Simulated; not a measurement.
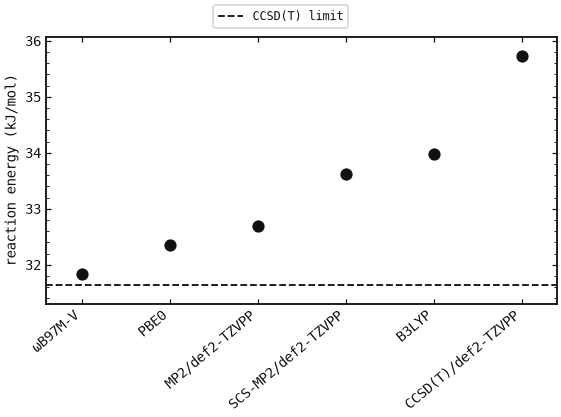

Electronic reaction energy of C₃H₆OS (SCC1CO1) + SiH₄S ([SiH3]S) → CH₆S₂Si ([SiH3]SCS) + C₂H₄O (C1CO1) (SMILES in brackets) at several levels (functionals in def2-TZVPP unless a basis is named), isolated molecules at PBE0-D4 triple-zeta geometries, minima by their frequencies, no zero-point or thermal terms. The line is frozen-core CCSD(T) at the basis limit (MP2 extrapolated from triple and quadruple zeta, plus CCSD(T) less MP2 in a smaller set). No dispersion term is added to PBE0 and B3LYP. The distance of MP2/def2-TZVPP, SCS-MP2/def2-TZVPP and CCSD(T)/def2-TZVPP to the limit includes basis error. The limit lies 4.1 kJ/mol from CCSD(T)/def2-TZVPP, so the line itself is uncertain by a part of that.

What range do the values span, the line included?

From 31.6 kJ/mol (CCSD(T) limit) to 35.7 kJ/mol (CCSD(T)/def2-TZVPP).

What do zero-point energy and temperature add?

Zero-point change 5.4 kJ/mol; at 298.15 K and 1 bar the CCSD(T) limit plus thermal terms gives an enthalpy of reaction of 36.9 and a free energy of 38.6 kJ/mol (harmonic PBE0-D4 modes, ideal gas).

Caveats: one conformer of each flexible molecule.
